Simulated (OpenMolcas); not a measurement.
**[MnH8Cl2O4]2+ (cis-[MnCl2(H2O)4]2+): a chain of runs**

Wanted: a series of 10 runs (ROHF/ANO-RCC-MB, CASSCF(3,5)/ANO-RCC-VDZP, CASPT2(3,5)/ANO-RCC-VDZP, PC-NEVPT2(3,5)/ANO-RCC-VDZP, MC-PDFT[ftPBE](3,5)/ANO-RCC-VDZP, SC-NEVPT2(3,5)/ANO-RCC-VDZP) of Cl2H8MnO4. 

Program for the calculation: OpenMolcas 26.06.

1 further run of the same task is left out (it didn't finish).

## (1) The system as given

The species is [MnH8Cl2O4]2+ (15 atoms), meant as a quartet with charge +2. SMILES: `[OH2]->[Mn+2](<-[OH2])(<-[OH2])(<-[OH2])([Cl])[Cl]`. The shape comes from GFN2-xTB, which is rough for such elements, and wasn't checked as a minimum. This is one conformer, not always the lowest.

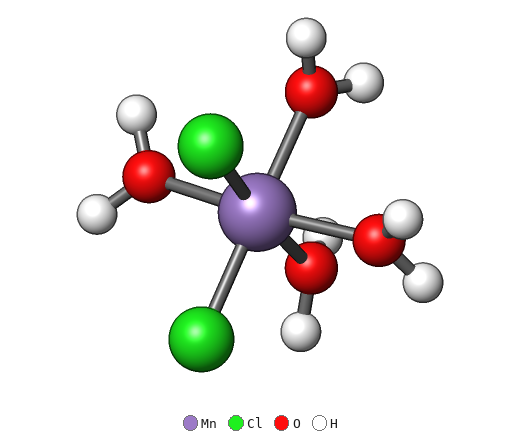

The structure, seen from a chosen angle (manganese light purple, chlorine green, oxygen red, hydrogen white).

## (2) A single-point energy at ROHF/ANO-RCC-MB (DKH2) (run 1)

The input, step1.input:

```
&GATEWAY
  BasisSet
  Mn.ANO-RCC-MB....
  Mn1 0.399540 0.002310 0.413120 angstrom
  End of Basis
  BasisSet
  Cl.ANO-RCC-MB....
  Cl2 0.265510 0.107140 2.498990 angstrom
  Cl6 2.488880 -0.084820 0.346540 angstrom
  End of Basis
  BasisSet
  O.ANO-RCC-MB....
  O3 0.373570 -0.022560 -1.624250 angstrom
  O7 -1.632510 0.007390 0.318540 angstrom
  O10 0.320810 2.004010 0.211730 angstrom
  O13 0.218990 -2.002420 0.356570 angstrom
  End of Basis
  BasisSet
  H.ANO-RCC-MB....
  H4 -0.329800 -0.358310 -2.205580 angstrom
  H5 1.205650 -0.083040 -2.118230 angstrom
  H8 -2.185180 0.369400 -0.394620 angstrom
  H9 -2.151760 0.058740 1.135630 angstrom
  H11 0.547560 2.480130 -0.606800 angstrom
  H12 0.170790 2.660580 0.910880 angstrom
  H14 -0.610470 -2.477530 0.541640 angstrom
  H15 0.918420 -2.661020 0.215850 angstrom
  End of Basis

&SEWARD
  Relativistic=R02E00

&SCF
  UHF
  Charge=2
  Spin=4
  PrOrbitals=1 2

&RASSCF
  FileOrb=$Project.UnaOrb
  Spin=4
  Nactel=3 0 0
  Inactive=47
  Ras2=3
  OutOrbitals=Canonical
  OrbListing=Nothing
```

The run is started by

```bash
$ export MOLCAS_MEM=1860
$ pymolcas step1.input > step1.log
```

Output:

```text
--- Start Module: gateway ---
[...]
--- Stop Module: gateway /rc=_RC_ALL_IS_WELL_ ---
[...]
      Basis functions           64
[...]
--- Start Module: scf ---
[...]
       Convergence after  75 Iterations
[...]
::    Total SCF energy                              -2382.5693886783
[...]
      Total spin, S                                     1.8770161197
[...]
--- Stop Module: scf /rc=_RC_ALL_IS_WELL_ ---
[...]
--- Start Module: rasscf ---
[...]
      Number of active orbitals                  3
[...]
      Spin quantum number                      1.5
[...]
      Active orbitals                            3
[...]
      Number of CSFs                             1
[...]
      Number of root(s) required                 1
[...]
      Convergence after 23 iterations
[...]
      printout of CI-coefficients larger than  0.05 for root  1
      energy=   -2382.441727
      conf/sym  111     Coeff  Weight
             1  uuu   1.00000 1.00000
      Natural orbitals and occupation numbers for root  1
      sym 1:   1.000000   1.000000   1.000000
      ************************************************************************************************************************
      *                                                    Final results                                                     *
[...]
::    RASSCF root number  1 Total energy:  -2382.44172675
[...]
      Total electronic charge=   97.000000
      Total            charge=    2.000000
[...]
      Dipole Moment (debye):
      Origin of the operator (angstrom)=    0.5297    0.0034    0.5478
                   X= -7.2246E+00               Y= -7.0459E-03               Z= -7.4880E+00           Total=  1.0405E+01
      Center of Charge (angstrom)
[...]
--- Stop Module: rasscf /rc=_RC_ALL_IS_WELL_ ---
[...]
```

Run time: 24 s. Hardware: 1 thread of Arm Neoverse V2, shared host; peak memory 0.41 GiB.

## (3) The vertical excitations at CASSCF(3,5)/ANO-RCC-VDZP (DKH2, RICD fitting, 5 states averaged) (run 2)

The input, step2.input:

```
>>> EXPORT MOLCAS_PRINT=2
&GATEWAY
BasisSet
Mn.ANO-RCC-MB....
Mn1 0.399540 0.002310 0.413120 angstrom
End of Basis
BasisSet
Cl.ANO-RCC-MB....
Cl2 0.265510 0.107140 2.498990 angstrom
Cl6 2.488880 -0.084820 0.346540 angstrom
End of Basis
BasisSet
O.ANO-RCC-MB....
O3 0.373570 -0.022560 -1.624250 angstrom
O7 -1.632510 0.007390 0.318540 angstrom
O10 0.320810 2.004010 0.211730 angstrom
O13 0.218990 -2.002420 0.356570 angstrom
End of Basis
BasisSet
H.ANO-RCC-MB....
H4 -0.329800 -0.358310 -2.205580 angstrom
H5 1.205650 -0.083040 -2.118230 angstrom
H8 -2.185180 0.369400 -0.394620 angstrom
H9 -2.151760 0.058740 1.135630 angstrom
H11 0.547560 2.480130 -0.606800 angstrom
H12 0.170790 2.660580 0.910880 angstrom
H14 -0.610470 -2.477530 0.541640 angstrom
H15 0.918420 -2.661020 0.215850 angstrom
End of Basis
&SEWARD
Relativistic = R02E00
&RASSCF
FileOrb = $CurrDir/step1.RasOrb
Spin = 4
Nactel = 3 0 0
Inactive = 47
Ras2 = 5
CIRoot = 5 5 1
OrbListing = Nothing
>>> COPY $Project.RunFile RUNFIL1
>>> COPY $Project.RasOrb INPORB
&GATEWAY
BasisSet
Mn.ANO-RCC-VDZP....
Mn1 0.399540 0.002310 0.413120 angstrom
End of Basis
BasisSet
Cl.ANO-RCC-VDZP....
Cl2 0.265510 0.107140 2.498990 angstrom
Cl6 2.488880 -0.084820 0.346540 angstrom
End of Basis
BasisSet
O.ANO-RCC-VDZP....
O3 0.373570 -0.022560 -1.624250 angstrom
O7 -1.632510 0.007390 0.318540 angstrom
O10 0.320810 2.004010 0.211730 angstrom
O13 0.218990 -2.002420 0.356570 angstrom
End of Basis
BasisSet
H.ANO-RCC-VDZP....
H4 -0.329800 -0.358310 -2.205580 angstrom
H5 1.205650 -0.083040 -2.118230 angstrom
H8 -2.185180 0.369400 -0.394620 angstrom
H9 -2.151760 0.058740 1.135630 angstrom
H11 0.547560 2.480130 -0.606800 angstrom
H12 0.170790 2.660580 0.910880 angstrom
H14 -0.610470 -2.477530 0.541640 angstrom
H15 0.918420 -2.661020 0.215850 angstrom
End of Basis
RICD
&SEWARD
Relativistic = R02E00
>>> COPY $Project.RunFile RUNFIL2
&EXPBAS
&RASSCF
FileOrb = $Project.ExpOrb
Spin = 4
Nactel = 3 0 0
Inactive = 47
Ras2 = 5
CIRoot = 5 5 1
OrbListing = Nothing
OrbAppear = Compact
```

The run is started by

```bash
$ export MOLCAS_MEM=1860
$ pymolcas step2.input > step2.log
```

Output:

```text
--- Start Module: gateway ---
[...]
--- Stop Module: gateway /rc=_RC_ALL_IS_WELL_ ---
[...]
      Basis functions           64
[...]
      Number of active orbitals                  5
[...]
      Spin quantum number                      1.5
[...]
      Active orbitals                            5
[...]
      Number of CSFs                            10
[...]
      Number of root(s) required                 5
[...]
      Convergence after 17 iterations
[...]
      printout of CI-coefficients larger than  0.05 for root  1
      energy=   -2382.433920
      conf/sym  11111     Coeff  Weight
             1  uuu00   0.99992 0.99984
[...]
      Natural orbitals and occupation numbers for root  1
      sym 1:   0.999999   0.999999   1.000000   0.000001   0.000001
      Natural orbitals and occupation numbers for root  2
      sym 1:   0.983403   0.016597   1.000000   0.016597   0.983403
      Natural orbitals and occupation numbers for root  3
      sym 1:   0.016216   0.983784   1.000000   0.016216   0.983784
[...]
::    RASSCF root number  1 Total energy:  -2382.43392018
::    RASSCF root number  2 Total energy:  -2382.36132529
[...]
      Basis functions          166
[...]
--- Start Module: expbas ---
[...]
--- Stop Module: expbas /rc=_RC_ALL_IS_WELL_ ---
--- Start Module: rasscf ---
[...]
      Convergence after 21 iterations
[...]
      Natural orbitals and occupation numbers for root  2
      sym 1:   0.962618   0.037382   1.000000   0.037382   0.962618
      Natural orbitals and occupation numbers for root  3
      sym 1:   0.033368   0.966632   1.000000   0.033368   0.966632
      Natural orbitals and occupation numbers for root  4
      sym 1:   0.970338   0.970338   0.029662   0.029662   1.000000
      Natural orbitals and occupation numbers for root  5
      sym 1:   1.000000   0.999963   0.000037   0.999963   0.000037
      ************************************************************************************************************************
      *                                                    Final results                                                     *
[...]
::    RASSCF root number  2 Total energy:  -2382.89173730
::    RASSCF root number  3 Total energy:  -2382.89102711
::    RASSCF root number  4 Total energy:  -2382.87616860
::    RASSCF root number  5 Total energy:  -2382.84254894
[...]
      Total electronic charge=   97.000000
      Total            charge=    2.000000
[...]
      Dipole Moment (debye):
      Origin of the operator (angstrom)=    0.5297    0.0034    0.5478
                   X= -7.4254E+00               Y= -2.1414E-02               Z= -7.6925E+00           Total=  1.0692E+01
      Center of Charge (angstrom)
[...]
```

Wall time 77 s (1 thread of Arm Neoverse V2, shared host); peak memory 0.41 GiB.

The roots found:

```tsv
excited state	energy (eV)
1	1.825
2	1.845
3	2.249
4	3.164
```

Run 3 isn't shown in full; the table further down has it.

## (4) A calculation of the kind “magnetism” at CASPT2(3,5)/ANO-RCC-VDZP (DKH2, RICD fitting, ipea shift 0.25 Eh, multiplet size 4, pt2 variant SS, 5 states averaged) (run 4)

The input, step4.inp:

```
>>> EXPORT MOLCAS_PRINT=2

&GATEWAY
  BASISSET
  Mn.ANO-RCC-VDZP....
  Mn1 0.399540 0.002310 0.413120 angstrom
  End of Basis
  BASISSET
  Cl.ANO-RCC-VDZP....
  Cl2 0.265510 0.107140 2.498990 angstrom
  Cl6 2.488880 -0.084820 0.346540 angstrom
  End of Basis
  BASISSET
  O.ANO-RCC-VDZP....
  O3 0.373570 -0.022560 -1.624250 angstrom
  O7 -1.632510 0.007390 0.318540 angstrom
  O10 0.320810 2.004010 0.211730 angstrom
  O13 0.218990 -2.002420 0.356570 angstrom
  End of Basis
  BASISSET
  H.ANO-RCC-VDZP....
  H4 -0.329800 -0.358310 -2.205580 angstrom
  H5 1.205650 -0.083040 -2.118230 angstrom
  H8 -2.185180 0.369400 -0.394620 angstrom
  H9 -2.151760 0.058740 1.135630 angstrom
  H11 0.547560 2.480130 -0.606800 angstrom
  H12 0.170790 2.660580 0.910880 angstrom
  H14 -0.610470 -2.477530 0.541640 angstrom
  H15 0.918420 -2.661020 0.215850 angstrom
  End of Basis
  RICD
  AMFI
  ANGMOM=0.0 0.0 0.0

&SEWARD
  RELATIVISTIC=R02E00

&RASSCF
  FILEORB=$CurrDir/step2.RasOrb
  SPIN=4
  NACTEL=3 0 0
  INACTIVE=47
  RAS2=5
  CIROOT=5 5 1
  ORBLISTING=Nothing
  ORBAPPEAR=Compact

&CASPT2
  MULTISTATE=all
  NOMULTISTATE
  IMAGINARY=0.2
>>> COPY $Project.JobMix JOB001

&RASSCF
  FILEORB=$CurrDir/step2.RasOrb
  SPIN=2
  NACTEL=3 0 0
  INACTIVE=47
  RAS2=5
  CIROOT=10 10 1
  ORBLISTING=Nothing
  ORBAPPEAR=Compact

&CASPT2
  MULTISTATE=all
  NOMULTISTATE
  IMAGINARY=0.2
>>> COPY $Project.JobMix JOB002

&RASSI
  NROFJOBIPHS=2 all
  SPINORBIT
  EJOB
  MEES
  EPRG=1.0
  PROPERTIES=3
  'ANGMOM' 1
  'ANGMOM' 2
  'ANGMOM' 3

&SINGLE_ANISO
  MLTP=1
  4
  TINT=0 300 4
```

The run is started by

```bash
$ export MOLCAS_MEM=1860
$ pymolcas step4.inp > step4.log
```

Output:

```text
--- Start Module: gateway ---
[...]
--- Stop Module: gateway /rc=_RC_ALL_IS_WELL_ ---
[...]
      Basis functions          166
[...]
      Number of active orbitals                  5
[...]
      Spin quantum number                      1.5
[...]
      Active orbitals                            5
[...]
      Number of CSFs                            10
[...]
      Number of root(s) required                 5
[...]
      Convergence after  4 iterations
[...]
      printout of CI-coefficients larger than  0.05 for root  1
      energy=   -2382.958824
      conf/sym  11111     Coeff  Weight
             1  uuu00   0.99997 0.99993
[...]
      Natural orbitals and occupation numbers for root  1
      sym 1:   0.999965   0.999965   1.000000   0.000035   0.000035
      Natural orbitals and occupation numbers for root  2
      sym 1:   0.962618   0.037382   1.000000   0.037382   0.962618
      Natural orbitals and occupation numbers for root  3
      sym 1:   0.033368   0.966632   1.000000   0.033368   0.966632
[...]
::    RASSCF root number  1 Total energy:  -2382.95882393
::    RASSCF root number  2 Total energy:  -2382.89173797
[...]
      Convergence after 16 iterations
[...]
      Natural orbitals and occupation numbers for root  7
      sym 1:   0.966466   0.391551   1.450190   0.026204   0.165588
      Natural orbitals and occupation numbers for root  8
      sym 1:   0.301653   0.979906   1.470437   0.023630   0.224374
      Natural orbitals and occupation numbers for root  9
      sym 1:   0.994448   0.043721   0.926756   0.005936   1.029139
      Natural orbitals and occupation numbers for root 10
      sym 1:   0.028325   0.985333   0.877906   0.015330   1.093106
      ************************************************************************************************************************
      *                                                    Final results                                                     *
[...]
      Total electronic charge=   97.000000
      Total            charge=    2.000000
[...]
      Dipole Moment (debye):
      Origin of the operator (angstrom)=    0.5297    0.0034    0.5478
                   X= -6.6315E+00               Y= -1.3299E-02               Z= -6.8968E+00           Total=  9.5678E+00
      Center of Charge (angstrom)
[...]
--- Start Module: rassi ---
[...]
::    SO-RASSI State   37     Total energy:   -2384.46464465609097
::    SO-RASSI State   38     Total energy:   -2384.46464465609097
::    SO-RASSI State   39     Total energy:   -2384.46464240970226
::    SO-RASSI State   40     Total energy:   -2384.46464240970226
[...]
--- Stop Module: rassi /rc=_RC_ALL_IS_WELL_ ---
--- Start Module: single_aniso ---
[...]
```

Wall time 5.1 min (1 thread of Arm Neoverse V2, shared host); peak memory 0.37 GiB.

Runs 5 to 9 aren't shown in full; the table further down has their settings and results.

## (5) A single-point energy at SC-NEVPT2(3,5)/ANO-RCC-VDZP (DKH2, RICD fitting, pt2 variant SC-NEVPT2) (run 10)

The input, step10.input:

```
* Cl2H8MnO4 NEVPT2
>>> EXPORT MOLCAS_PRINT=2
&gateway
basisset
Mn.ANO-RCC-VDZP....
Mn1 0.399540 0.002310 0.413120 angstrom
End of Basis
basisset
Cl.ANO-RCC-VDZP....
Cl2 0.265510 0.107140 2.498990 angstrom
Cl6 2.488880 -0.084820 0.346540 angstrom
End of Basis
basisset
O.ANO-RCC-VDZP....
O3 0.373570 -0.022560 -1.624250 angstrom
O7 -1.632510 0.007390 0.318540 angstrom
O10 0.320810 2.004010 0.211730 angstrom
O13 0.218990 -2.002420 0.356570 angstrom
End of Basis
basisset
H.ANO-RCC-VDZP....
H4 -0.329800 -0.358310 -2.205580 angstrom
H5 1.205650 -0.083040 -2.118230 angstrom
H8 -2.185180 0.369400 -0.394620 angstrom
H9 -2.151760 0.058740 1.135630 angstrom
H11 0.547560 2.480130 -0.606800 angstrom
H12 0.170790 2.660580 0.910880 angstrom
H14 -0.610470 -2.477530 0.541640 angstrom
H15 0.918420 -2.661020 0.215850 angstrom
End of Basis
ricd
&seward
relativistic=R02E00
&rasscf
fileorb=$CurrDir/step2.RasOrb
spin=4
nactel=3 0 0
inactive=47
ras2=5
orblisting=Nothing
orbappear=Compact
&caspt2
sc-nevpt2
```

The run is started by

```bash
$ export MOLCAS_MEM=1860
$ pymolcas step10.input > step10.log
```

Output:

```text
--- Start Module: gateway ---
[...]
--- Stop Module: gateway /rc=_RC_ALL_IS_WELL_ ---
[...]
      Basis functions          166
[...]
--- Start Module: rasscf ---
[...]
      Number of active orbitals                  5
[...]
      Spin quantum number                      1.5
[...]
      Active orbitals                            5
[...]
      Number of CSFs                            10
[...]
      Number of root(s) required                 1
[...]
      Convergence after 27 iterations
[...]
      printout of CI-coefficients larger than  0.05 for root  1
      energy=   -2382.968551
      conf/sym  11111     Coeff  Weight
             1  uuu00   0.99947 0.99894
      Natural orbitals and occupation numbers for root  1
      sym 1:   1.000000   0.998935   0.998935   0.001065   0.001065
      ************************************************************************************************************************
      *                                                    Final results                                                     *
[...]
::    RASSCF root number  1 Total energy:  -2382.96855114
[...]
      Total electronic charge=   97.000000
      Total            charge=    2.000000
[...]
      Dipole Moment (debye):
      Origin of the operator (angstrom)=    0.5297    0.0034    0.5478
                   X= -6.8605E+00               Y= -1.5749E-02               Z= -7.1045E+00           Total=  9.8763E+00
      Center of Charge (angstrom)
[...]
--- Stop Module: rasscf /rc=_RC_ALL_IS_WELL_ ---
[...]
--- Start Module: caspt2 ---
[...]
      E2 (Variational):          -1.5908876161
[...]
      E2 (Variational):          -1.5856271950
      Total energy:           -2384.5541783335
[...]
      Reference weight:           0.67176
[...]
::    SC-NEVPT2 Root  1     Total energy:  -2384.55417833
[...]
--- Stop Module: caspt2 /rc=_RC_ALL_IS_WELL_ ---
[...]
```

Run time: 76 s. Hardware: 1 thread of Arm Neoverse V2, shared host; peak memory 0.31 GiB.

## (6) All runs side by side

```tsv
run	level	integral approximation	task	partner	energy (Eh)	wall time
1	ROHF/ANO-RCC-MB (DKH2)	none	energy	base	-2382.441727	24 s
2	CASSCF(3,5)/ANO-RCC-VDZP (DKH2, RICD fitting, 5 states averaged)	RICD	excited	base	-2382.958823	77 s
3	CASSCF(3,5)/ANO-RCC-VDZP (DKH2, RICD fitting, multiplet size 4, 5 states averaged, second multiplicity 2, second roots 10)	RICD	magnetism	base	-2382.958824	77 s
4	CASPT2(3,5)/ANO-RCC-VDZP (DKH2, RICD fitting, ipea shift 0.25 Eh, multiplet size 4, pt2 variant SS, 5 states averaged)	RICD	magnetism	base	-2384.619544	5.1 min
5	PC-NEVPT2(3,5)/ANO-RCC-VDZP (DKH2, RICD fitting, pt2 variant QD-PC-NEVPT2, 5 states averaged)	RICD	excited	base	-2384.570178	64 s
6	MC-PDFT[ftPBE](3,5)/ANO-RCC-VDZP (DKH2, RICD fitting, 5 states averaged)	RICD	excited	base	-2386.770797	65 s
7	CASPT2(3,5)/ANO-RCC-VDZP (DKH2, RICD fitting, ipea shift 0.25 Eh, pt2 variant SS)	RICD	energy	other spin	not converged	5.8 min
8	SC-NEVPT2(3,5)/ANO-RCC-VDZP (DKH2, RICD fitting, pt2 variant SC-NEVPT2)	RICD	energy	other spin	not converged	6.2 min
9	CASPT2(3,5)/ANO-RCC-VDZP (DKH2, RICD fitting, ipea shift 0.25 Eh, pt2 variant SS)	RICD	energy	base	-2384.595193	91 s
10	SC-NEVPT2(3,5)/ANO-RCC-VDZP (DKH2, RICD fitting, pt2 variant SC-NEVPT2)	RICD	energy	base	-2384.554178	76 s
```

## (7) Summary of results

| quantity | value |
| --- | --- |
| run 10, SC-NEVPT2(3,5)/ANO-RCC-VDZP: total energy | -2384.55418 Eh |

In words: In run 1 the basis is minimal, so the values are rough. All runs together took 25 min, the longest 6.2 min. 2 of the 10 runs did not end normally.
